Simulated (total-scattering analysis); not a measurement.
# Amorphous Zr quenched at different rates

Shown are three simulated samples of amorphous Zr at 300 K that differ in quench rate. The method: classical molecular dynamics, EAM Zr potential (Mendelev and Ackland, Philos. Mag. Lett. 87, 349 (2007)). Each curve is an average over some 8 ps.

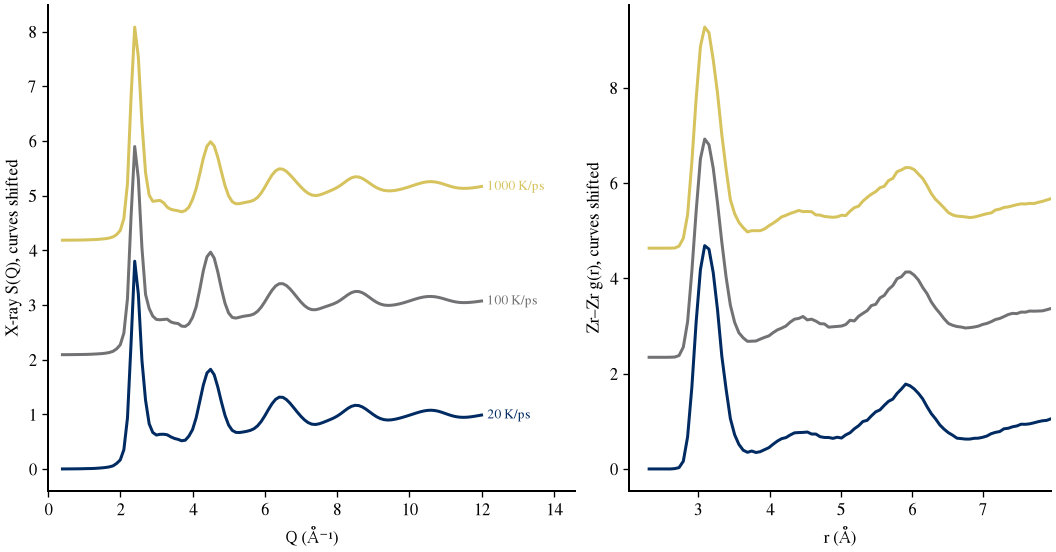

| quench rate (K/ps) | density (g/cm³) | highest peak of S(Q) (Å⁻¹) | S there | Zr–Zr distance (Å) | Zr around Zr up to 3.8 Å | potential energy (meV/atom, from the lowest) |
| --- | --- | --- | --- | --- | --- | --- |
| 20 | 6.42 | 2.42 | 3.87 | 3.11 | 11.0 | 0 |
| 100 | 6.41 | 2.42 | 3.84 | 3.11 | 10.9 | 4 |
| 1000 | 6.41 | 2.42 | 3.93 | 3.10 | 11.0 | 8 |

The highest peak of S(Q) is about the same for all rates. The slowest quench ends 8 meV per atom under the fastest, since its atoms had more time to find low places. Even 20 K/ps, the slowest rate here, is millions of times faster than melt spinning.

Measured cost of this study's runs, whether or not they are used above (LAMMPS, Zr, 500 atoms), all on 1 thread of Arm Neoverse V2, shared host:

| run | wall time |
| --- | --- |
| dynamics of 12870 steps in all | 11 s |
| dynamics of 24422 steps in all | 20 s |
| dynamics of 75826 steps in all | 62 s |
